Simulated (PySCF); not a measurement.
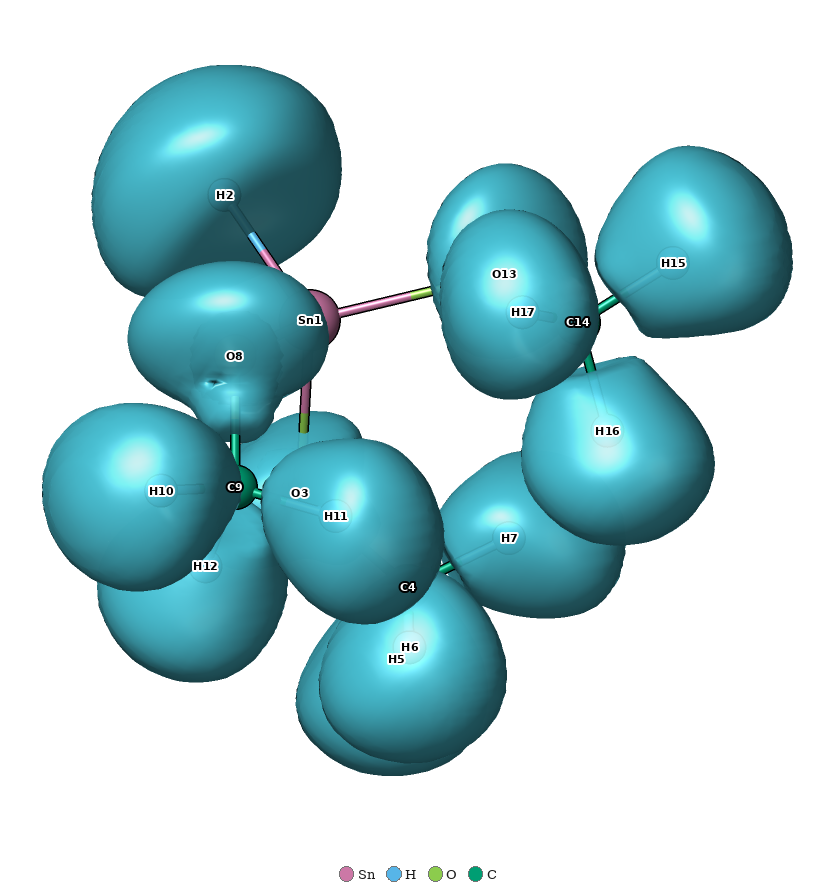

Figure. C$_{3}$H$_{10}$O$_{3}$Sn (SnH(OMe)3). Isosurface of the electron localisation function at 0.75 (cyan), seen at an oblique angle. Only the valence region is drawn (cores and ρ < 0.01 e/Å³ removed).

Geometry: PBE0-D3(BJ)/def2-SVP; core potentials replace the inner electrons of Sn.

All numbers below come from PySCF 2.14.0, wB97X-D/def2-SVPD, SCF density, gas phase, scalar-relativistic core potentials on the heavy atoms.

Input file:

```
{"job": {"kind": "uv", "xc": "wB97X-D", "basis": "def2-SVPD", "ip": false, "nstates": 10}, "charge": 0, "multiplicity": 1}
Sn     0.093905    -0.087289     1.579376
H      0.218519    -0.185643     3.264033
O      1.825847    -0.480125     0.709175
C      1.879636    -1.103073    -0.545266
H      2.899834    -1.492574    -0.702265
H      1.664401    -0.401723    -1.375326
H      1.180433    -1.955431    -0.636724
O     -0.462252     1.712507     0.978847
C      0.009208     2.249492    -0.227392
H     -0.141838     3.341951    -0.209348
H     -0.537996     1.854711    -1.105884
H      1.087124     2.064337    -0.392729
O     -1.235730    -1.369391     0.874902
C     -1.962921    -1.085703    -0.289497
H     -2.821286    -1.776170    -0.343531
H     -1.363094    -1.232022    -1.208970
H     -2.362347    -0.054463    -0.309151
```

Command:

```sh
OMP_NUM_THREADS=1 python probes_run.py task.json out
```

Identify the bonds, lone pairs and shells in this picture.

The ELF exceeds this value in ten regions around hydrogen nuclei and three regions on O in which the atom's valence shell and bonds are merged.

Values along some short contacts:
C–O (1.40 Å): the ELF peaks at about 0.90 between the atoms: a shared but strongly polarised pair. Sn–O (1.98 Å): the ELF peaks at about 0.85 in the valence shell of O, 0.6 Å from its nucleus, and drops to about 0.15 between the two atoms.

Run time: the TDDFT wB97X-D/def2-SVPD run behind this (17 atoms in its input) needed 2.4 min on one thread of Arm Neoverse N1, with a peak memory of 1.2 GiB. The host was shared with other jobs, which can slow a run.
